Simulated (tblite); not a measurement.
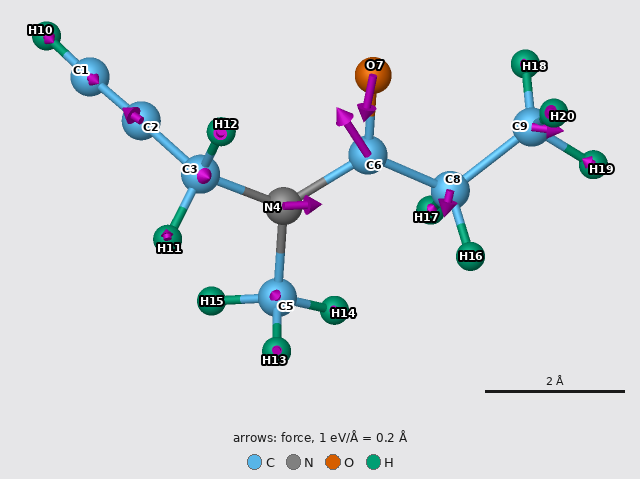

Starting geometry of C7H11NO with the computed forces as purple arrows. The picture is a ball-and-stick view, seen face on.

These are results of GFN2-xTB geometry optimisation, gas phase (tblite), not measurements. 

> Is this structure relaxed? If not, where do the atoms go?

It isn't relaxed: the largest force vector, on C6, is 4.67 eV/Å. The final displacements have little in common with the starting forces (cosine between the two patterns 0.10). The largest move after the best rigid fit is that of H10, 1.00 Å. By element the largest moves are H 1.00 Å, C 0.61 Å, O 0.22 Å, N 0.21 Å. Among the contacts that change: N4–C6 1.422 → 1.358 Å, C6–O7 1.277 → 1.216 Å, C9–H19 1.133 → 1.088 Å, C6–C8 1.480 → 1.519 Å. Bond angles that change, for instance: N4–C6–C8 122.1° → 115.5°, C3–N4–C6 124.5° → 118.6°, N4–C3–H11 104.3° → 109.9°. Groups turn about N4–C5 by about 35°, C3–N4 by about 30°. Over 161 geometry steps the energy falls by 0.643 eV.

Timing: the GFN2-xTB geometry optimisation behind this (20 atoms in its input) took 1.1 s on one thread of Arm Neoverse V1, with a peak memory of 0.18 GiB. The host was shared, so the time is rough.
